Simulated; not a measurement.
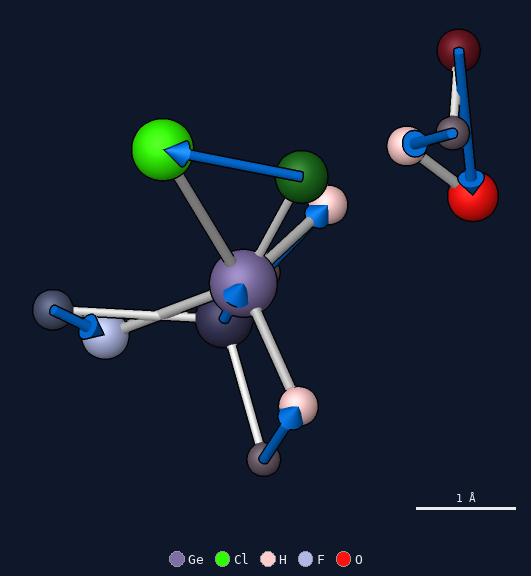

A relaxation of GeH₃OClF (multiplicity 2). The starting structure is drawn faded, the final one solid; blue arrows show the displacements, at their true length. The two geometries are superimposed by the best rigid fit.

A ball-and-stick model, seen from a free direction.

The run was meant to prepare an end point of a later path (reaction) calculation, from a guessed geometry; whether the relaxed structure still is that end point isn't judged here.

Theory: UKS B3LYP/def2-SVP. Settings: collinear spin; force threshold 0.03 eV/Å; at most 50 steps.

Q: What happened in the run?

A: The atom that moves furthest after the best rigid fit is the O atom (1.97 Å). By element the largest moves are O 1.97 Å, Cl 1.56 Å, H 1.38 Å, F 0.73 Å, Ge 0.70 Å. Some distances before and after: Cl–Ge 2.203 → 2.188 Å, H–O 0.980 → 0.985 Å. Among the angles between lasting bonds that change: H–Ge–H 117.6° → 120.5°, Cl–Ge–F 106.3° → 104.0°. After 35 accepted moves (41 points after the start) the energy has fallen by 0.287 eV. Largest force component: 0.62 eV/Å at the start, 0.011 eV/Å at the end. The line search rejected the trial steps at points 6, 9, 13, 19, 25, 38 of the run, counted from 0. The forces were under the threshold at step 18 (counted from 0), but the run went on from there. Cost: 4.5 min on 4 threads of Arm Neoverse V1 (shared host), peak memory 0.42 GiB.

Limits of the set-up: the start holds two separate molecules, 2.8 Å apart at their closest, whose relative position is a soft coordinate and is computed without a dispersion correction.
